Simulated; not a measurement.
# Localised basis functions on random alloy of the diamond Si-Ge line, x = 0.125 (64 atoms), part 3 of 3

Aim: test how closely localised support functions follow the reference on random alloy of the diamond Si-Ge line, x = 0.125 (64 atoms), and at what cost. A setting counts as converged where the r.m.s. difference of forces stays under 1 % of the r.m.s. force.

Kohn-Sham DFT, PBE, PAW (set soft_2), plane waves.

The cell: 56 Si and 8 Ge. The host structure and its lattice constant were typed by rule, without a check against the phase diagram. Sampling is at Γ alone, for a cell whose shortest periodic width is 11 Å.

So far. Step 12 (Support functions medium, radius 6.17 Å): Forces differ from the reference by 0.025 meV/Å r.m.s., 0.0069 % of their size, well within a tolerance of 1 %; the energy by -0.052 meV/atom. It took 19 times the reference's time (shared host, so rough). The two runs also began from different starting densities, which bears on cycles and time.

**14. The ladder side by side**

Differences are against the run with plane waves at 750 eV (Kohn-Sham DFT, PBE, PAW (set soft_2), plane waves), whose r.m.s. force component is 0.367 eV/Å. Energies are set beside the reference only for runs with its functional, potentials and electron count. Times are for 4 threads of Arm Neoverse N1, shared host.

```
                                    run  Δ force, r.m.s. (meV/Å)  share of r.m.s. force (%)  Δ energy (meV/atom)  Δ gap (eV)  cycles     time  host memory (GiB)
                              reference                        -                          -                    -           -       8     29 s                2.5
               support functions medium                      0.1                     0.0272              -0.0525           0      12  2.2 min                2.7
                  support functions low                    0.105                     0.0285              -0.0525           0      10  1.9 min                2.7
                 support functions high                    0.013                     0.0037               -0.057           0      14  4.9 min                4.3
support functions medium, radius 3.99 Å                     0.13                     0.0355              -0.0525     -1.0e-4      12    2 min                2.6
support functions medium, radius 4.32 Å                    0.063                     0.0172              -0.0525           0      12  2.5 min                3.0
support functions medium, radius 4.61 Å                    0.029                     0.0079              -0.0525           0      10  2.6 min                3.3
support functions medium, radius 4.94 Å                    0.022                      0.006              -0.0525      1.0e-4      10  3.3 min                3.8
support functions medium, radius 5.55 Å                     0.03                     0.0081              -0.0525           0      12  6.1 min                4.8
support functions medium, radius 6.17 Å                    0.025                     0.0069              -0.0525      1.0e-4      11  9.1 min                6.0
```

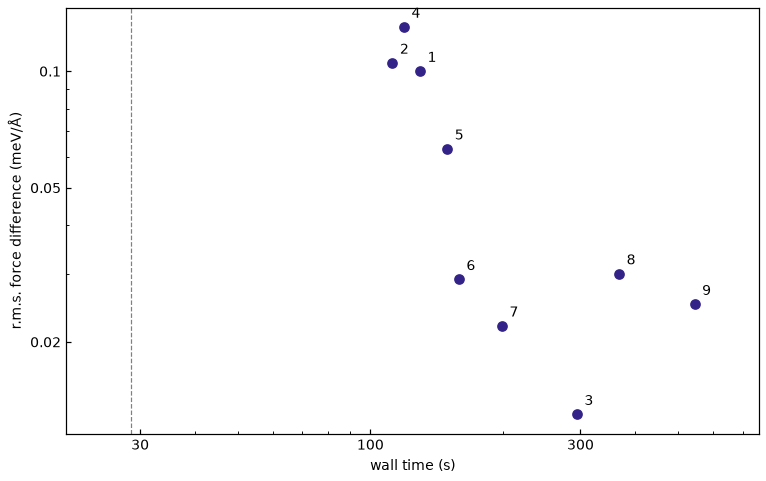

Force difference from the reference against wall time; the dashed line marks the reference's time. Points: 1 support functions medium; 2 support functions low; 3 support functions high; 4 support functions medium, radius 3.99 Å; 5 support functions medium, radius 4.32 Å; 6 support functions medium, radius 4.61 Å; 7 support functions medium, radius 4.94 Å; 8 support functions medium, radius 5.55 Å; 9 support functions medium, radius 6.17 Å.

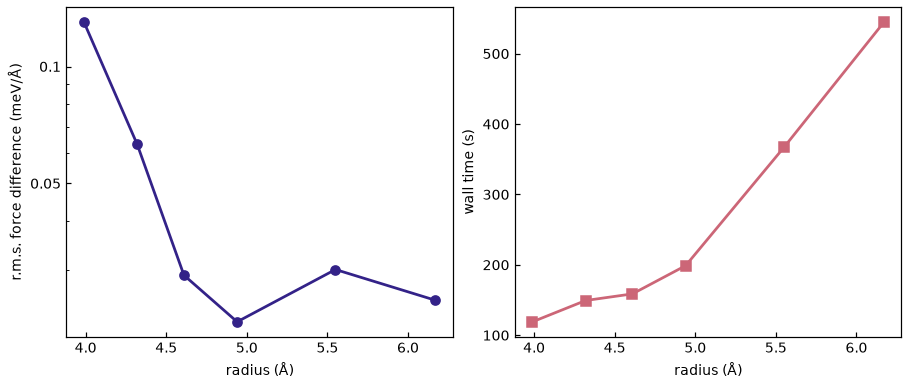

Force difference and time against the radius.

**15. The first run in detail**

The first run, on the default basis, asked for the full analyses, so its electronic structure is set out here.

Length of the force by element:

| element | coordination | atoms | mean length of the force (eV/Å) | spread | least | most |
| --- | --- | --- | --- | --- | --- | --- |
| Ge | all | 8 | 0.416 | 0.174 | 0.0913 | 0.638 |
| Si | all | 56 | 0.614 | 0.236 | 0.231 | 1.11 |

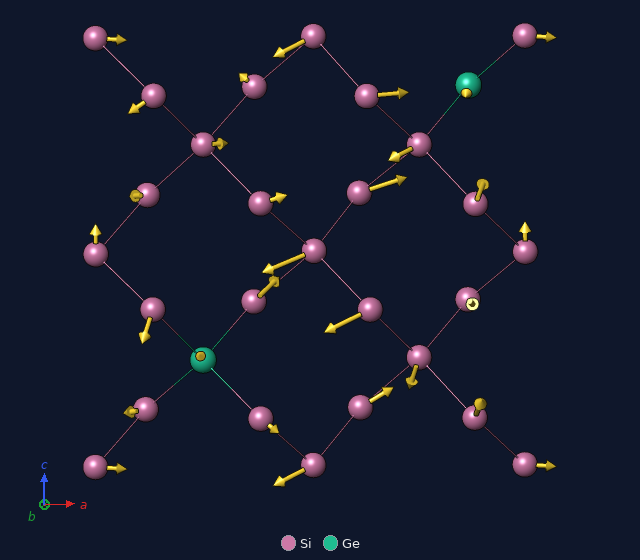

Forces as arrows; the longest in the cell is 1.11 eV/Å. Drawn is a slice 5 Å thick, seen along the normal of the ac plane.

Intrinsic-atomic-orbital charges by element:

```
element  coordination  atoms  mean charge (e)  spread    least     most
     Ge           all      8          -0.0838   0.002  -0.0872  -0.0807
     Si           all     56            0.012  0.0157  -0.0107   0.0552
```

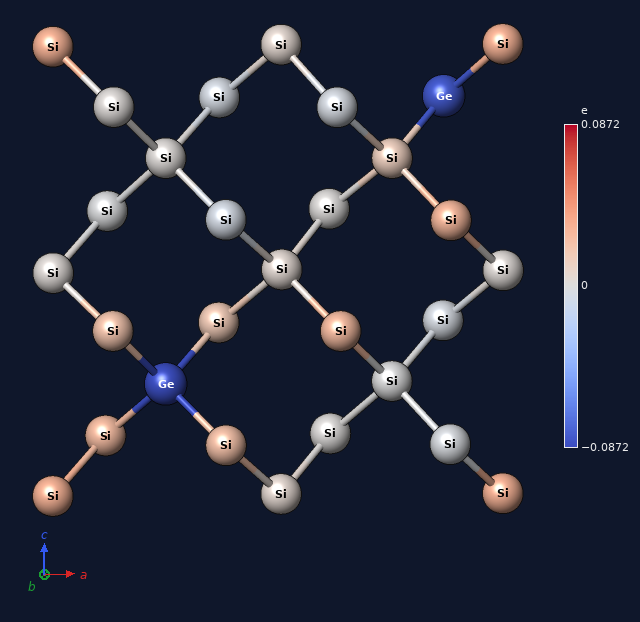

Atoms coloured by intrinsic-atomic-orbital charge. Drawn is a slice 5 Å thick, seen along the normal of the ac plane.

Charge against the make-up of the first shell:

| Si neighbours of Si | atoms | mean charge (e) |
| --- | --- | --- |
| 2 | 4 | 0.048 |
| 3 | 24 | 0.022 |
| 4 | 28 | -0.002 |

Density of states as counts of states in windows of 1 eV (from the Fermi level), total and the larger projections:

| from (eV) | to (eV) | total | Si p | Si s | Ge p |
| --- | --- | --- | --- | --- | --- |
| -18 | -13 | 0.0 | 0.0 | 0.0 | 0.0 |
| -13 | -12 | 0.7 | 0.0 | 0.5 | 0.0 |
| -12 | -11 | 4.9 | 0.8 | 2.9 | 0.1 |
| -11 | -10 | 18.5 | 4.6 | 9.8 | 0.5 |
| -10 | -9 | 21.9 | 5.0 | 14.9 | 0.9 |
| -9 | -8 | 5.7 | 2.0 | 2.4 | 0.2 |
| -8 | -7 | 32.3 | 11.2 | 17.8 | 1.8 |
| -7 | -6 | 6.0 | 3.7 | 1.5 | 0.6 |
| -6 | -5 | 24.0 | 11.3 | 9.8 | 1.7 |
| -5 | -4 | 0.9 | 0.8 | 0.1 | 0.1 |
| -4 | -3 | 59.8 | 45.7 | 6.4 | 6.5 |
| -3 | -2 | 15.0 | 13.1 | 0.0 | 1.8 |
| -2 | -1 | 59.5 | 51.5 | 0.0 | 7.3 |
| -1 | 0 | 3.7 | 3.0 | 0.0 | 0.5 |
| 0 | 1 | 17.4 | 9.5 | 3.7 | 1.1 |
| 1 | 2 | 17.7 | 8.0 | 6.7 | 1.0 |
| 2 | 3 | 34.7 | 19.6 | 6.9 | 2.4 |
| 3 | 4 | 25.5 | 13.5 | 2.2 | 1.8 |

With fixed occupations the program's Fermi level is the highest filled level.

Between -25 and -18 eV lie 80 more states.

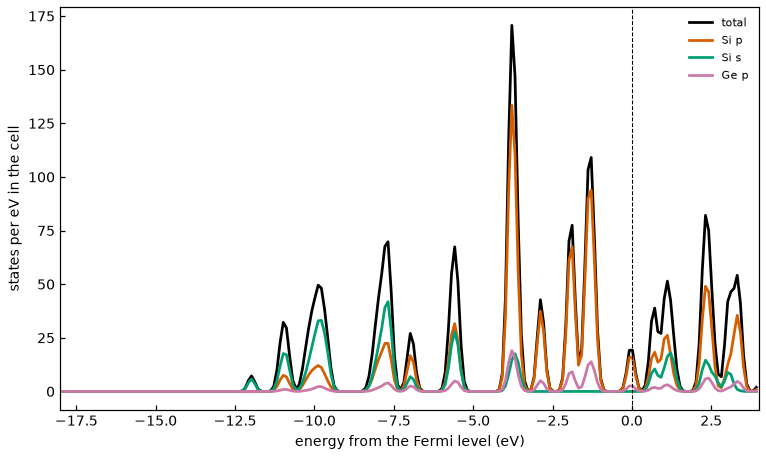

Total and projected density of states, with the broadening of the input.

The levels nearest the highest filled one (over half full), pooled over k-points and spins:

```
level less the highest filled one (eV)  occupation
                                 -1.21           2
                                 -1.18           2
                                 -1.17           2
                               -0.0597           2
                               -0.0303           2
                                     0           2
                                 0.633           0
                                 0.647           0
                                 0.676           0
                                 0.702           0
                                 0.729           0
                                 0.786           0
```

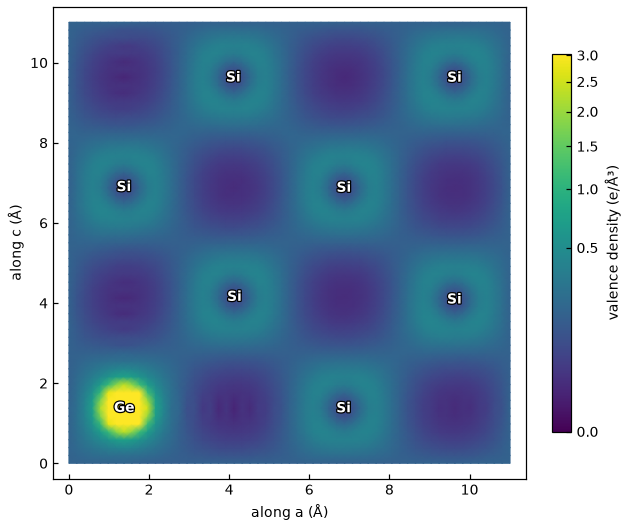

Valence density in the ac plane at fractional y = 0.001, with atoms of Si and Ge within 0.2 Å of it. It is the smooth field of the valence electrons, not physical close to the nuclei. The map starts off the cell's origin, so that atoms lie inside it. The colour scale is stretched toward low values.

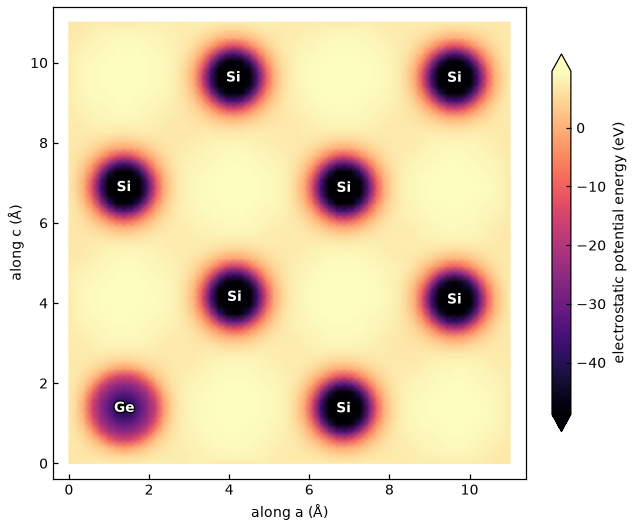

Electrostatic potential energy in the ac plane at fractional y = 0.001, with atoms of Si and Ge within 0.2 Å of it. With pseudopotentials it is smooth inside the atoms' cores, unlike the true potential. The map starts off the cell's origin, so that atoms lie inside it.

Mean intrinsic-atomic-orbital charges: Ge -0.08, Si +0.01 e. Charges this small depend on the projection, at times even in sign. The charge on Si changes by -0.024 e for each Si neighbour that takes the place of another kind, on average. The largest share in the top eV of filled states is Si p (86 % of the projected weight), and in the lowest eV of empty states Si p (52 % of the projected weight).

**16. Local order**

Bonds and neighbours are counted at the geometry of the runs.

Density 2.68 g/cm³, 20.86 Å³ an atom.

g(r), total and by pair (bins of 0.2 Å):

```csv
r (Å),total,Si-Si,Si-Ge,Ge-Ge
2.30,4.08,3.94,4.85,0.00
2.50,1.76,1.78,1.81,0.00
2.70,0.00,0.00,0.00,0.00
2.90,0.00,0.00,0.00,0.00
3.10,0.00,0.00,0.00,0.00
3.30,0.00,0.00,0.00,0.00
3.50,0.00,0.00,0.00,0.00
3.70,0.02,0.02,0.00,0.00
3.90,6.55,6.50,6.87,4.39
4.10,0.00,0.00,0.00,0.00
4.30,0.00,0.00,0.00,0.00
4.50,4.20,4.18,4.17,5.60
4.70,0.58,0.61,0.50,0.00
4.90,0.00,0.00,0.00,0.00
5.10,0.00,0.00,0.00,0.00
5.30,0.00,0.00,0.00,0.00
5.50,1.65,1.63,1.72,1.09
5.70,0.00,0.00,0.00,0.00
5.90,1.39,1.40,1.26,2.79
6.10,1.38,1.39,1.37,0.92
6.30,0.00,0.00,0.00,0.00
6.50,0.00,0.00,0.00,0.00
6.70,4.26,4.25,4.28,4.37
6.90,0.12,0.13,0.10,0.00
7.10,2.44,2.41,2.55,2.27
7.30,0.15,0.17,0.09,0.00
7.50,0.00,0.00,0.00,0.00
7.70,1.14,1.13,1.20,1.10
```

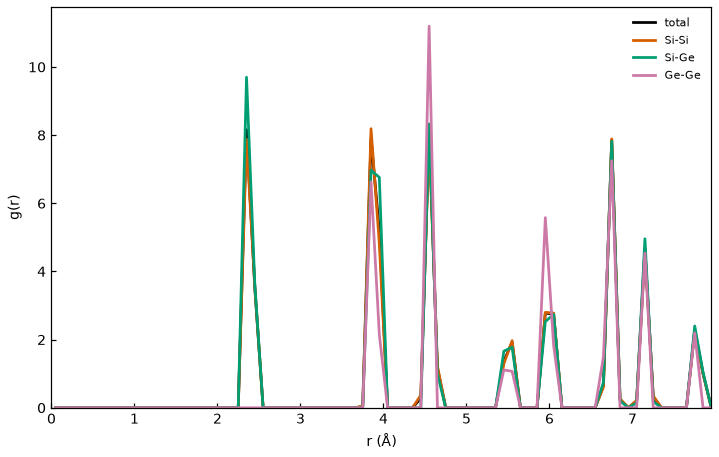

Pair distribution functions.

Bonds by pair of elements; cutoffs follow the first minimum of g(r), held within bounds set by covalent radii, and pairs that aren't listed don't count as bonded:

```csv
pair A-B,cutoff (Å),bonds,mean length (Å),spread (Å),shortest (Å),B about A,A about B
Si-Si,2.83,96,2.38,0.03,2.30,3.43,3.43
Si-Ge,2.83,32,2.38,0.022,2.34,0.571,4
```

How many atoms have how many bonded neighbours:

```csv
element,mean,4
Ge,4,8
Si,4,56
```

Rings of the network by King's shortest-path rule, up to 12 atoms, one path for each pair of neighbours; H, halogens, alkali and alkaline-earth atoms are left out, and the last column divides by all other atoms, bonded or not:

```
ring size (atoms)  rings  per network atom
                6    128                 2
```

Counting bonds as in the table, all Ge atoms have 4 and all Si atoms have 4 bonded neighbours. All rings counted have 6 atoms.

Local excerpt of 10 atoms (numbers count through the whole input) about Si57, which bears the longest force; x, y, z are measured from there.

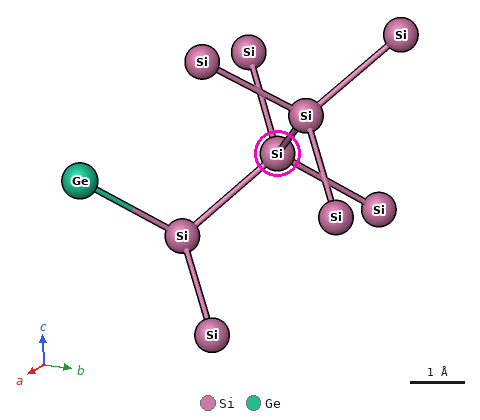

The atoms of the table, within 3.9 Å (arrows a, b, c point along x, y, z); some may hide others; the central atom is ringed.

| atom | x | y | z | distance (Å) | bonds | intrinsic-atomic-orbital charge (e) | Fx | Fy | Fz (eV/Å) |
| --- | --- | --- | --- | --- | --- | --- | --- | --- | --- |
| Si57 | 0.00 | 0.00 | 0.00 | 0.00 | 4 | 0.00 | -0.99 | -0.35 | -0.37 |
| Si58 | 1.25 | 1.37 | 1.36 | 2.30 | 4 | 0.00 | 0.86 | 0.13 | 0.27 |
| Si36 | 1.35 | -1.36 | -1.40 | 2.37 | 4 | 0.03 | -0.85 | -0.26 | -0.39 |
| Si22 | -1.45 | 1.32 | -1.41 | 2.41 | 4 | 0.02 | 0.50 | 0.63 | 0.39 |
| Si16 | -1.47 | -1.38 | 1.35 | 2.42 | 4 | 0.00 | 0.39 | -0.17 | 0.14 |
| Si63 | 2.64 | 2.73 | -0.02 | 3.80 | 4 | 0.02 | 0.38 | -0.03 | 0.35 |
| Si61 | 2.70 | -0.01 | 2.71 | 3.83 | 4 | 0.01 | -0.56 | -0.42 | -0.24 |
| Si53 | 2.69 | -0.02 | -2.75 | 3.85 | 4 | 0.00 | -0.14 | 0.34 | -0.56 |
| Ge47 | 2.68 | -2.77 | -0.06 | 3.85 | 4 | -0.08 | -0.17 | -0.36 | 0.16 |
| Si59 | -0.09 | 2.72 | 2.73 | 3.85 | 4 | 0.00 | 0.09 | 0.15 | 0.26 |

The column of bonds counts only the pairs Si-Si within 2.83 Å, Si-Ge within 2.83 Å; other neighbours, such as metal atoms beside each other in a compound, aren't counted, and periodic images can show an atom twice.

**17. Results**

- free energy per atom: -1093.0806 eV/atom
- density: 2.679 g/cm³
- pressure: 0.5737 GPa
- r.m.s. force component: 0.3669 eV/Å
- gap (highest filled to lowest empty level): 0.6335 eV
- wall time of the 11 DFT runs: 35 min

**Reading.** Against plane waves at 750 eV, the forces differ by 0.1 meV/Å (0.027 %) with support functions medium, and by 0.013 meV/Å in the closest run (support functions high). At 64 atoms the fastest of the runs at a preset level, support functions low, takes 3.9 times the time of plane waves, in 10 SCF cycles against 8. Differences between support functions and plane waves include what basis error the plane-wave run still has. As the radius goes from 3.99 to 6.17 Å, the force difference goes from 0.13 to 0.025 meV/Å (not steadily; the least is 0.022 at 4.94 Å), and the time from 2 min to 9.1 min.

The highest filled and lowest empty levels differ by 0.633 eV at Γ alone; the mesh holds the band edges only if they fold onto it, so the gap at this level can be narrower or closed, while semilocal functionals tend to narrow gaps against experiment. Counting bonds as in the table, all Ge atoms have 4 and all Si atoms have 4 bonded neighbours.

**Limits.** The geometry was built by rule, was displaced at random and isn't relaxed at this level: its force components are 0.37 eV/Å r.m.s.

[Logs are printed without paths, hosts, clocks, repeated set-up lines and the standing remarks that a program may print on its own settings, such as how far it seeks lower states.]

[Hosts, paths, dates, database ids (printed as entryN), source tags and the programs' standing remarks are cut or masked in the printed files.]
